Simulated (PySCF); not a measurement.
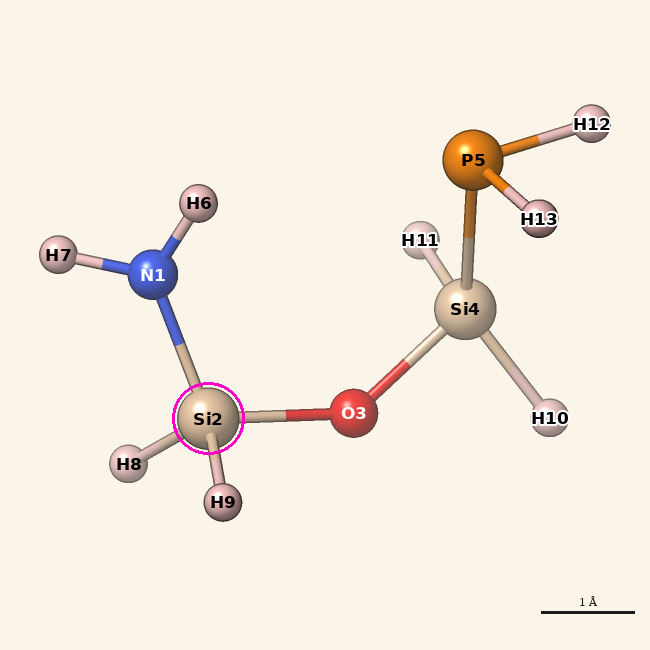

Orthographic view. Depth is shown by fading: the farther an atom, the more it takes the colour of the background. Geometry: a frame of a GFN2-xTB molecular-dynamics simulation, not a minimum.

Question: Name the neighbours of the circled atom.

Answer: The circled atom is Si2; it is bonded to N1, O3, H8, H9.

Question: Which two atoms are farthest apart in space?

Answer: H8 and H12, 6.38 Å.

Question: What is the shortest path along bonds from the circled atom to H13?

Answer: Si2–O3–Si4–P5–H13, 4 bonds; through space the two are 4.54 Å apart.

Question: Of Si2 and H9, which is nearer the viewer?

Answer: H9; the bond to Si2 points away from the viewer, so it looks shorter than its 1.48 Å.

Time and hardware: the PBE0/pcSseg-1 NMR shielding run behind this (13 atoms in its input) took 35 s on one thread (processor not recorded).
